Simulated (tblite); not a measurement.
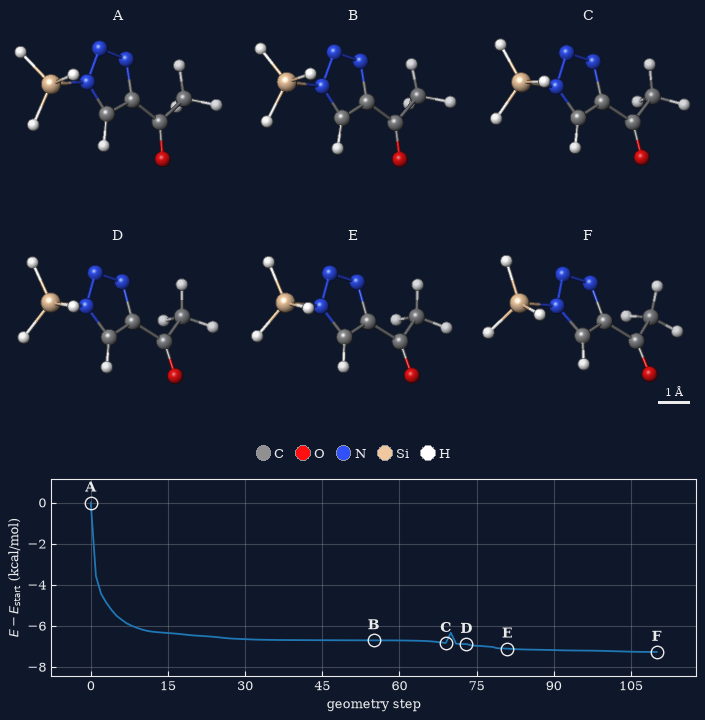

Frames of a relaxation of C₄H₇N₃OSi, marked on the history of the run. Style: ball-and-stick. Shown from a free direction.

Method: GFN2-xTB geometry optimisation, gas phase in tblite 0.8.0. 

**Describe the path.**

The energy falls by 7.27 kcal/mol in 110 geometry steps. An H atom moves most after the best rigid fit: 0.83 Å. Largest moves by element: H 0.83 Å, O 0.71 Å, N 0.38 Å, C 0.29 Å, Si 0.11 Å. Among the contacts that change: N–N 1.315 → 1.263 Å, C–H 1.119 → 1.087 Å, H–Si 1.491 → 1.462 Å, N–Si 1.795 → 1.768 Å. Bond angles that change, for instance: H–Si–H 107.5° → 115.1°, C–C–H 124.6° → 131.5°, N–Si–H 109.1° → 103.0°. Among other motions, torsion angles change about C–C by about 45°, N–Si by about 45°. The run took 0.63 s on 1 thread of Arm Neoverse V2 (shared host). From step 0 to 55: an H atom moves most (0.29 Å), energy −6.70 kcal/mol. From step 55 to 69: the O atom moves most (0.31 Å), energy −0.13 kcal/mol. From step 69 to 73: the O atom moves most (0.18 Å), energy −0.05 kcal/mol. From step 73 to 81: an H atom moves most (0.10 Å), energy −0.23 kcal/mol. From step 81 to 110: H atoms move most (0.27 Å), energy −0.16 kcal/mol.

| step | E − E(0), kcal/mol |
| --- | --- |
| 0 | 0.00 |
| 1 | -3.57 |
| 2 | -4.44 |
| 3 | -4.86 |
| 4 | -5.21 |
| 5 | -5.51 |
| 6 | -5.70 |
| 7 | -5.88 |
| 8 | -6.00 |
| 9 | -6.10 |
| 10 | -6.18 |
| 15 | -6.35 |
| 21 | -6.48 |
| 26 | -6.59 |
| 31 | -6.66 |
| 36 | -6.68 |
| 42 | -6.69 |
| 47 | -6.70 |
| 52 | -6.70 |
| 57 | -6.70 |
| 63 | -6.72 |
| 68 | -6.80 |
| 73 | -6.88 |
| 78 | -7.02 |
| 84 | -7.14 |
| 89 | -7.17 |
| 94 | -7.20 |
| 99 | -7.21 |
| 105 | -7.25 |
| 110 | -7.27 |
